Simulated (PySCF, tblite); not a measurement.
**C4H13FSeSi2: geometry, infrared bands and NMR shifts**

Wanted: the infrared bands and NMR shifts of C4H13FSeSi2 (`C[C@@H]([SiH2]F)[SiH2][C@H](C)[SeH]`), by calculation.

The runs use tblite 0.8.0 and PySCF 2.14.0, with density-fitted response routines of our own; the level of theory stands in each step. All values are computed, except where a source is named. Atoms are numbered from 0 throughout.

## 1. The molecule as given

21 atoms, charge 0, multiplicity 1; geometry from: force field or distance geometry start.

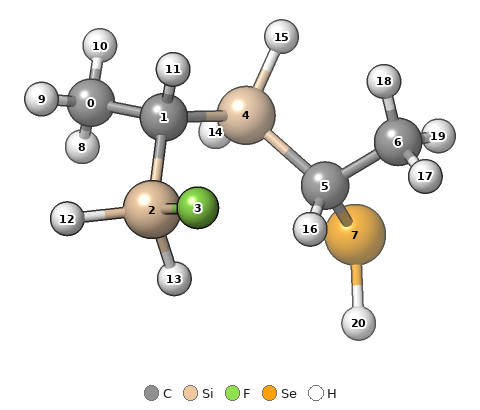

The starting geometry (carbon grey, silicon light orange, fluorine green, selenium orange, hydrogen white), atoms numbered; sticks join atoms by distance.

## 2. Geometry optimisation with GFN2-xTB

What the job is given:

```
{"job": {"kind": "relax", "xc": "GFN2-xTB", "basis": "xTB"}, "charge": 0, "multiplicity": 1}
C     -2.359400     0.152400     1.353500
C     -1.415400    -0.454200     0.329400
Si    -1.718100     0.342600    -1.291400
F     -1.460600    -0.730300    -2.578800
Si     0.292400    -0.200900     1.013200
C      1.573200     0.149400    -0.282300
C      2.530100    -1.032300    -0.405200
Se     2.689300     1.612600     0.414900
H     -2.167900     1.221900     1.526000
H     -3.389800    -0.056200     1.003200
H     -2.161700    -0.379000     2.311400
H     -1.585700    -1.546800     0.238300
H     -3.169700     0.698500    -1.350600
H     -0.988900     1.593700    -1.498400
H      0.257200     0.907000     1.974000
H      0.719000    -1.426800     1.724500
H      1.175800     0.391600    -1.270100
H      2.777200    -1.146300    -1.480000
H      2.084700    -1.962900     0.018600
H      3.445500    -0.823500     0.194300
H      2.863800     2.706200    -0.635500
```

On the command line:

```sh
> OMP_NUM_THREADS=1 python probes_run.py task.json out
```

This one command runs all jobs of the session in turn.

Standard output:

```text
step      E/eV     max force
  0    -722.95061    2.654
  1    -723.20228    1.019
  2    -723.33089    0.828
  3    -723.37887    0.704
  4    -723.46711    0.564
  5    -723.50496    0.464
  6    -723.54601    0.443
  7    -723.57134    0.315
  8    -723.59692    0.342
  9    -723.61338    0.296
 10    -723.62755    0.289
 11    -723.63846    0.255
 12    -723.64858    0.240
 13    -723.65902    0.230
 14    -723.66856    0.241
 15    -723.67627    0.207
 16    -723.68223    0.154
 17    -723.68712    0.172
 18    -723.69209    0.141
 19    -723.69730    0.150
 20    -723.70265    0.166
 21    -723.70830    0.212
 22    -723.71415    0.197
 23    -723.71989    0.161
 24    -723.72553    0.159
 25    -723.73147    0.203
 26    -723.73869    0.278
 27    -723.74746    0.290
 28    -723.75607    0.219
 29    -723.76311    0.234
 30    -723.77018    0.253
 31    -723.78007    0.243
 32    -723.79243    0.269
 33    -723.80258    0.353
 34    -723.81179    0.327
 35    -723.82297    0.221
 36    -723.83045    0.167
 37    -723.83876    0.208
 38    -723.84644    0.234
 39    -723.85164    0.200
 40    -723.85617    0.160
 41    -723.86059    0.170
 42    -723.86456    0.133
 43    -723.86766    0.126
 44    -723.86955    0.116
 45    -723.87113    0.108
 46    -723.87275    0.088
 47    -723.87593    0.099
 48    -723.87746    0.110
 49    -723.87949    0.094
 50    -723.88066    0.090
 51    -723.88184    0.073
 52    -723.88285    0.077
 53    -723.88378    0.079
 54    -723.88464    0.088
 55    -723.88561    0.107
 56    -723.88675    0.096
 57    -723.88802    0.092
 58    -723.88930    0.091
 59    -723.89051    0.078
 60    -723.89166    0.079
 61    -723.89269    0.073
 62    -723.89356    0.075
 63    -723.89440    0.076
 64    -723.89533    0.071
 65    -723.89628    0.065
 66    -723.89715    0.088
 67    -723.89801    0.095
 68    -723.89906    0.086
 69    -723.90041    0.104
 70    -723.90171    0.084
 71    -723.90267    0.056
 72    -723.90341    0.071
 73    -723.90417    0.104
 74    -723.90520    0.111
 75    -723.90641    0.069
 76    -723.90689    0.043
 77    -723.90713    0.044
 78    -723.90755    0.053
 79    -723.90806    0.078
 80    -723.90871    0.083
 81    -723.90932    0.056
 82    -723.90985    0.055
 83    -723.91025    0.047
 84    -723.91057    0.056
 85    -723.91088    0.057
 86    -723.91118    0.039
 87    -723.91146    0.037
 88    -723.91175    0.046
 89    -723.91216    0.057
 90    -723.91284    0.062
 91    -723.91384    0.072
 92    -723.91499    0.097
 93    -723.91590    0.073
 94    -723.91700    0.077
 95    -723.91828    0.087
 96    -723.92043    0.096
 97    -723.92265    0.095
 98    -723.92425    0.088
 99    -723.92567    0.093
100    -723.92738    0.089
101    -723.92889    0.114
102    -723.93087    0.119
103    -723.93282    0.084
104    -723.93518    0.088
105    -723.93641    0.118
106    -723.93921    0.131
107    -723.94184    0.113
108    -723.94375    0.111
109    -723.94551    0.093
110    -723.94650    0.069
111    -723.94735    0.053
112    -723.94802    0.063
113    -723.94924    0.071
114    -723.95045    0.091
115    -723.95177    0.083
116    -723.95309    0.068
117    -723.95437    0.072
118    -723.95548    0.068
119    -723.95657    0.074
120    -723.95753    0.074
121    -723.95847    0.072
122    -723.95926    0.054
123    -723.96002    0.043
124    -723.96054    0.034
125    -723.96087    0.035
126    -723.96110    0.033
127    -723.96133    0.028
128    -723.96155    0.031
129    -723.96177    0.030
130    -723.96201    0.033
131    -723.96227    0.031
132    -723.96255    0.029
133    -723.96278    0.030
134    -723.96301    0.031
135    -723.96329    0.032
136    -723.96365    0.038
137    -723.96403    0.035
138    -723.96435    0.034
139    -723.96462    0.036
140    -723.96491    0.036
141    -723.96530    0.047
142    -723.96576    0.052
143    -723.96623    0.050
144    -723.96668    0.067
145    -723.96708    0.066
146    -723.96743    0.065
147    -723.96775    0.050
148    -723.96807    0.048
149    -723.96838    0.050
150    -723.96873    0.051
151    -723.96914    0.051
152    -723.96961    0.057
153    -723.97008    0.055
154    -723.97053    0.046
155    -723.97092    0.049
156    -723.97134    0.053
157    -723.97177    0.052
158    -723.97217    0.046
159    -723.97248    0.030
160    -723.97276    0.033
161    -723.97306    0.042
162    -723.97350    0.051
163    -723.97405    0.052
164    -723.97470    0.048
165    -723.97544    0.070
166    -723.97620    0.084
167    -723.97707    0.083
168    -723.97786    0.059
169    -723.97859    0.043
170    -723.97889    0.050
171    -723.97964    0.055
172    -723.98034    0.056
173    -723.98128    0.073
174    -723.98218    0.056
175    -723.98232    0.119
176    -723.98359    0.058
177    -723.98435    0.050
178    -723.98591    0.072
179    -723.98655    0.073
180    -723.98740    0.056
181    -723.98841    0.061
182    -723.98886    0.119
183    -723.98978    0.069
184    -723.99125    0.079
185    -723.99234    0.081
186    -723.99373    0.087
187    -723.99499    0.058
188    -723.99585    0.061
189    -723.99678    0.071
190    -723.99745    0.082
191    -723.99807    0.084
192    -723.99867    0.049
193    -723.99929    0.046
194    -723.99981    0.049
195    -724.00033    0.052
196    -724.00071    0.050
197    -724.00108    0.045
198    -724.00139    0.046
199    -724.00163    0.035
200    -724.00180    0.030
201    -724.00197    0.031
202    -724.00213    0.025
203    -724.00227    0.025
204    -724.00238    0.022
205    -724.00247    0.021
206    -724.00254    0.015
207    -724.00260    0.013
208    -724.00265    0.017
209    -724.00271    0.019
210    -724.00277    0.018
211    -724.00283    0.020
212    -724.00290    0.019
213    -724.00297    0.016
214    -724.00304    0.014
215    -724.00310    0.014
216    -724.00315    0.015
217    -724.00321    0.016
218    -724.00328    0.014
219    -724.00334    0.016
220    -724.00340    0.016
221    -724.00344    0.014
222    -724.00348    0.011
223    -724.00352    0.012
224    -724.00355    0.013
225    -724.00357    0.012
226    -724.00359    0.006
```

The steps of the relaxation: (not every step is listed)

```
step  energy from step 0 (eV)  largest force (eV/Å)
   0                   0.0000                2.6539
   1                  -0.2517                1.0190
   2                  -0.3803                0.8284
   3                  -0.4283                0.7036
   4                  -0.5165                0.5644
   5                  -0.5543                0.4640
   6                  -0.5954                0.4431
   7                  -0.6207                0.3148
   8                  -0.6463                0.3416
  29                  -0.8125                0.2339
  50                  -0.9301                0.0898
  71                  -0.9521                0.0561
  92                  -0.9644                0.0968
 113                  -0.9986                0.0712
 134                  -1.0124                0.0311
 155                  -1.0203                0.0491
 176                  -1.0330                0.0583
 197                  -1.0505                0.0448
 218                  -1.0527                0.0145
 221                  -1.0528                0.0142
 222                  -1.0529                0.0106
 223                  -1.0529                0.0122
 224                  -1.0529                0.0128
 225                  -1.0530                0.0121
 226                  -1.0530                0.0064
```

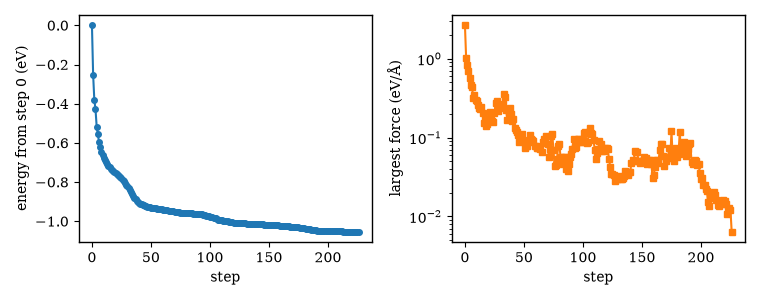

Energy and largest force along the relaxation.

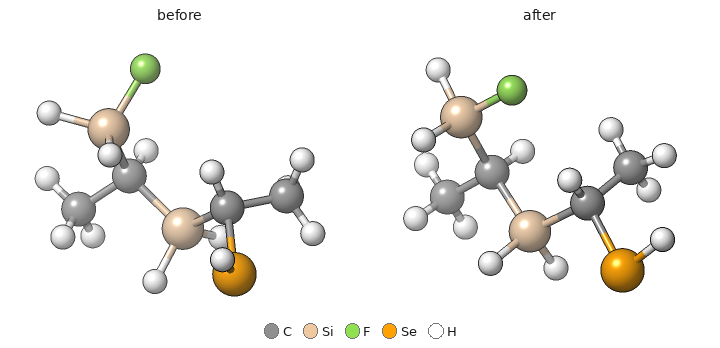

The geometry before (left) and after (right).

Close pairs (by a distance rule), those that changed most:

```
   bond  before (Å)  after (Å)  change (Å)
 Si2–F3       1.696      1.615      -0.080
Se7–H20       1.526      1.455      -0.072
 C1–Si2       1.831      1.898      +0.067
 Si4–C5       1.855      1.910      +0.055
 C1–Si4       1.857      1.907      +0.050
Si2–H12       1.496      1.457      -0.039
 C6–H18       1.115      1.088      -0.027
 C6–H19       1.114      1.088      -0.026
```

The final coordinates are the input of the step that follows.

## 3. Infrared spectrum with GFN2-xTB

What the job is given:

```
{"job": {"kind": "ir", "xc": "GFN2-xTB", "basis": "xTB"}, "charge": 0, "multiplicity": 1}
C     -2.328393    -0.237544     1.529395
C     -1.265971    -0.337565     0.435399
Si    -1.927330     0.327277    -1.214762
F     -0.783044     0.090961    -2.329971
Si     0.333445     0.504591     1.043855
C      1.718145     0.393131    -0.267450
C      2.058077    -1.019846    -0.697997
Se     3.288974     1.278892     0.563880
H     -2.589055     0.801379     1.717281
H     -3.237193    -0.766889     1.247883
H     -1.964657    -0.663226     2.462329
H     -1.041990    -1.400355     0.293184
H     -3.062835    -0.440022    -1.709953
H     -2.150177     1.764868    -1.208508
H      0.082123     1.922528     1.338548
H      0.802580    -0.178084     2.260605
H      1.474367     1.003605    -1.138685
H      2.908135    -1.029607    -1.381533
H      1.205137    -1.457300    -1.213431
H      2.305486    -1.639204     0.162160
H      4.165256     1.099354    -0.583294
```

Standard output:

```text
mode    cm-1     km/mol
  1      36.7      0.58
  2      39.9      2.36
  3      62.6      1.36
  4      80.6      1.17
  5     113.7      0.67
  6     145.5      9.48
  7     176.3      9.33
  8     213.6      1.93
  9     219.7      1.64
 10     227.0      3.54
 11     245.3      0.35
 12     270.9      1.38
 13     293.7      2.27
 14     321.0      3.85
 15     467.1     15.22
 16     483.0     68.69
 17     532.5     10.57
 18     569.4     46.33
 19     591.0     31.08
 20     636.6      4.26
 21     654.0     70.35
 22     713.2    254.03
 23     732.4    176.99
 24     755.7    133.01
 25     768.6    238.08
 26     779.0    159.68
 27     799.7    259.45
 28     820.9    199.02
 29     985.1      4.62
 30     990.0     14.58
 31    1035.8      9.44
 32    1048.8     15.17
 33    1075.6      1.92
 34    1083.2     30.51
 35    1136.6     25.18
 36    1152.1     39.33
 37    1253.8     18.49
 38    1263.3      5.93
 39    1409.7      5.95
 40    1428.2      0.72
 41    1487.3      5.52
 42    1496.3      3.05
 43    1514.6      2.28
 44    1518.6      3.64
 45    1981.3    471.22
 46    2203.1    326.91
 47    2222.1    170.53
 48    2306.6    411.90
 49    2334.3    183.04
 50    2913.5     35.17
 51    2943.4     23.79
 52    2990.8     31.13
 53    3008.9     45.03
 54    3020.2     39.15
 55    3021.6     32.03
 56    3024.3     12.25
 57    3034.2     26.04
```

Which atoms move in the most intense modes:

```
cm⁻¹  km/mol                                   atoms
 713   254.0  H12 29 %, H13 23 %, H15 18 %, H14 13 %
 769   238.1  H14 17 %, H15 12 %, Si4 11 %, H20 10 %
 800   259.4    C1 25 %, F3 19 %, Si2 15 %, Si4 14 %
 821   199.0              Si2 33 %, F3 27 %, C1 21 %
1981   471.2                                H20 99 %
2203   326.9                                H15 89 %
2307   411.9                      H12 81 %, H13 14 %
2334   183.0                      H13 82 %, H12 15 %
```

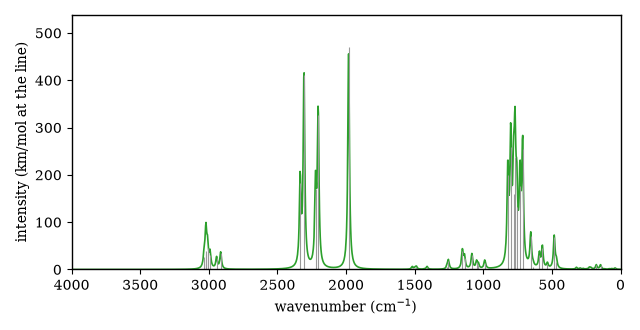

The infrared spectrum from these modes, unscaled. Lines are broadened to a width of 14 cm⁻¹ (Lorentzian).

## 4. Shielding tensors: PBE0/pcSseg-1

The job, as its differences from that of step 3:

```diff
@@ -1,2 +1,2 @@
-{"job": {"kind": "ir", "xc": "GFN2-xTB", "basis": "xTB"}, "charge": 0, "multiplicity": 1}
+{"job": {"kind": "nmr", "xc": "PBE0", "basis": "pcSseg-1"}, "charge": 0, "multiplicity": 1}
 C     -2.328393    -0.237544     1.529395
```

Level: GIAO PBE0/pcSseg-1 NMR shielding, non-relativistic, gas phase.

Standard output:

```text
coarse grid: 78312 points
cycle   1  E = -3239.4765105849  dE = -5.525e-01  |g| = 9.057e-01  |ddm| = 4.112e+00
cycle   2  E = -3239.4217872000  dE =  5.472e-02  |g| = 9.601e-01  |ddm| = 1.186e+00
cycle   3  E = -3239.5597432723  dE = -1.380e-01  |g| = 1.998e-01  |ddm| = 8.332e-01
cycle   4  E = -3239.5656506235  dE = -5.907e-03  |g| = 4.254e-02  |ddm| = 1.664e-01
cycle   5  E = -3239.5659505342  dE = -2.999e-04  |g| = 1.489e-02  |ddm| = 4.395e-02
cycle   6  E = -3239.5660050043  dE = -5.447e-05  |g| = 2.473e-03  |ddm| = 1.521e-02
cycle   7  E = -3239.5660061984  dE = -1.194e-06  |g| = 1.054e-03  |ddm| = 3.007e-03
final grid: 163200 points
cycle   8  E = -3239.5660311615  dE =  1.655e-07  |g| = 1.515e-03  |ddm| = 3.272e-03
cycle   9  E = -3239.5660304472  dE =  7.143e-07  |g| = 2.249e-03  |ddm| = 3.347e-03
cycle  10  E = -3239.5660317525  dE = -1.305e-06  |g| = 1.793e-04  |ddm| = 2.057e-03
cycle  11  E = -3239.5660317601  dE = -7.604e-09  |g| = 1.426e-05  |ddm| = 1.565e-04
cycle  12  E = -3239.5660317601  dE = -4.002e-11  |g| = 5.771e-06  |ddm| = 1.907e-05
converged SCF energy = -3239.5660317601

GIAO shielding tensors (ppm)
atom      isotropic    diamagn.    paramagn.     s11        s22        s33       span
  0 C      179.751     245.081     -65.330    171.541    174.830    192.881     21.340
  1 C      182.111     259.413     -77.302    167.140    182.787    196.404     29.264
  2 Si     338.229     879.632    -541.403    288.970    330.665    395.053    106.082
  3 F      393.043     473.507     -80.465    361.253    380.579    437.296     76.043
  4 Si     372.536     882.196    -509.659    330.135    354.278    433.196    103.061
  5 C      164.272     251.556     -87.285    142.916    167.355    182.545     39.628
  6 C      160.103     248.570     -88.467    141.146    155.225    183.936     42.790
  7 Se    1701.303    2997.856   -1296.554   1242.458   1558.064   2303.386   1060.928
  8 H       31.057      29.191       1.866     26.357     29.050     37.765     11.407
  9 H       30.527      28.115       2.412     24.824     27.933     38.825     14.000
 10 H       30.480      28.872       1.608     25.156     28.769     37.513     12.357
 11 H       30.879      35.364      -4.485     26.138     30.378     36.120      9.982
 12 H       26.445      29.082      -2.637     22.507     24.799     32.029      9.522
 13 H       26.670      29.837      -3.167     23.911     24.771     31.327      7.416
 14 H       27.436      30.930      -3.494     23.035     27.742     31.530      8.495
 15 H       27.566      30.884      -3.318     23.195     28.054     31.449      8.254
 16 H       28.702      33.478      -4.776     21.702     28.340     36.064     14.362
 17 H       30.211      30.992      -0.781     24.959     28.695     36.979     12.021
 18 H       29.936      32.847      -2.911     23.686     29.586     36.536     12.850
 19 H       30.221      31.061      -0.840     27.435     27.743     35.483      8.048
 20 H       29.503      30.367      -0.864     20.286     26.288     41.936     21.651
```

Wall time 1.7 min (1 thread of Arm Neoverse N1, shared host); peak memory 1.2 GiB.

The references, computed at this level on geometries of the same kind, shield at (ppm): ¹H TMS 31.72, ¹³C TMS 186.9, ²⁹Si TMS 349.2, ¹⁹F CFCl3 170.9, ⁷⁷Se Me2Se 1758. Their shielding less the atom's gives the shift. The references are single molecules in the gas phase, so shifts against H2O, NH3, PH3, H3PO4 or CFCl3 are not on the usual liquid scales and can be off by tens of ppm. Atoms listed in one row are averaged.

```
        atoms                                environment  σ (ppm)  δ (ppm)
           C6                              methyl carbon    160.1     26.8
           C5                 sp3 CH bonded to Se and Si    164.3     22.7
           C0                              methyl carbon    179.8      7.2
           C1                      sp3 CH bonded to 2 Si    182.1      4.8
          H12       hydrogen on a silicon bonded to C, F    26.45     5.27
          H13       hydrogen on a silicon bonded to C, F    26.67     5.05
          H14        hydrogen on a silicon bonded to 2 C    27.44     4.28
          H15        hydrogen on a silicon bonded to 2 C    27.57     4.15
          H16  hydrogen on an sp3 CH bonded to Se and Si    28.70     3.01
          H20         hydrogen on a selenium bonded to C    29.50     2.21
H17, H18, H19                hydrogen on a methyl carbon    30.12     1.59
  H8, H9, H10                hydrogen on a methyl carbon    30.69     1.03
          H11       hydrogen on an sp3 CH bonded to 2 Si    30.88     0.84
          Si2                silicon bonded to C, F, 2 H    338.2     10.9
          Si4                 silicon bonded to 2 C, 2 H    372.5    -23.4
           F3                      fluorine bonded to Si    393.0   -222.1
          Se7                    selenium bonded to C, H     1701       57
```

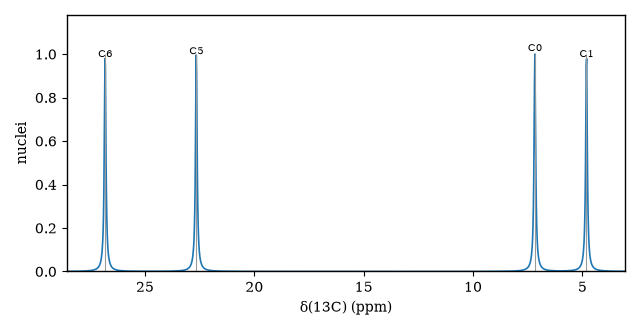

¹³C lines at the computed shifts, without couplings. Lines are broadened to a width of 0.09 ppm (Lorentzian).

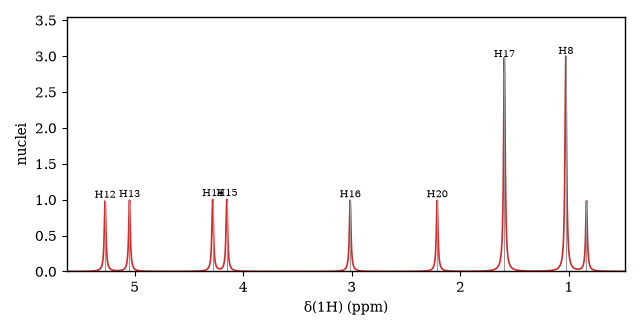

¹H lines at the computed shifts, without couplings. Lines are broadened to a width of 0.02 ppm (Lorentzian).

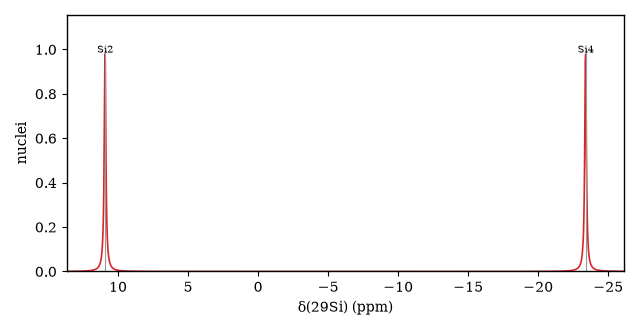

²⁹Si lines at the computed shifts, without couplings. Lines are broadened to a width of 0.14 ppm (Lorentzian).

Charges from the same density, by scheme (e):

```
atoms  Mulliken    IAO  Hirshfeld  ESP fit
   C0     -0.26  -0.41      -0.12    -0.46
   C1     -0.88  -0.67      -0.20    -0.26
  Si2      0.95   1.08       0.42     0.58
   F3     -0.44  -0.55      -0.20    -0.30
  Si4      0.70   0.74       0.32     0.55
   C5     -0.65  -0.46      -0.12    -0.48
   C6     -0.20  -0.41      -0.13    -0.30
  Se7     -0.15  -0.02      -0.02    -0.25
```

Hirshfeld charges:

C0 -0.12; C1 -0.20; Si2 0.42; F3 -0.20; Si4 0.32; C5 -0.12; C6 -0.13; Se7 -0.02; H8 0.04; H9 0.04; H10 0.05; H11 0.04; H12 -0.08; H13 -0.07; H14 -0.08; H15 -0.08; H16 0.03; H17 0.04; H18 0.04; H19 0.04; H20 0.02

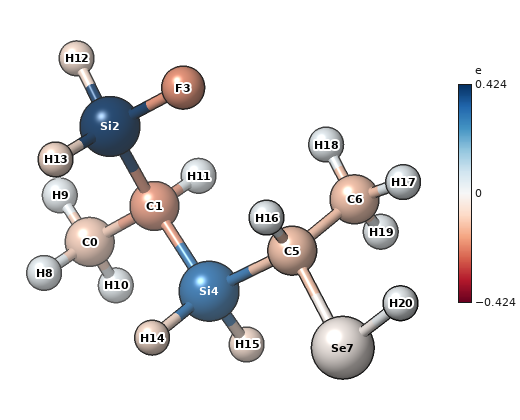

Hirshfeld charges, as colours on the atoms.

Mayer bond orders: C0–C1 1.02, C1–Si2 0.89, Si2–F3 0.88, C1–Si4 0.87, Si4–C5 0.82, C5–C6 1.00, C5–Se7 1.04.

## 5. What came out

```
                                                              quantity                                                     value
                             strongest single infrared mode (GFN2-xTB)                                     1981 cm⁻¹, 471 km/mol
                                          zero-point energy (GFN2-xTB)                                             95.3 kcal/mol
                                ¹³C shifts against TMS (PBE0/pcSseg-1)                                  26.8, 22.7, 7.2, 4.8 ppm
¹H shifts against TMS (PBE0/pcSseg-1, means over atoms taken as alike)  5.27, 5.05, 4.28, 4.15, 3.01, 2.21, 1.59, 1.03, 0.84 ppm
                               ²⁹Si shifts against TMS (PBE0/pcSseg-1)                                           10.9, -23.4 ppm
                              ¹⁹F shifts against CFCl3 (PBE0/pcSseg-1)                                                -222.1 ppm
                             ⁷⁷Se shifts against Me2Se (PBE0/pcSseg-1)                                                    57 ppm
```

**Reading.** Over 226 steps the energy fell by 1.053 eV; of the close pairs, Si2–F3 changed most, 1.696 to 1.615 Å. All 57 modes are real, so the xTB geometry is a minimum. The strongest single mode, at 1981 cm⁻¹, moves mainly H20. GFN2-xTB is a fitted tight-binding method: band positions and strengths are rough. Its intensities can rank the bands wrongly. At PBE0/pcSseg-1: The widest tensor belongs to Se7: span 1061 ppm, with a paramagnetic part of -1297 ppm. Spin-orbit coupling is left out, which matters for shieldings and couplings at and beside the heavy atoms.
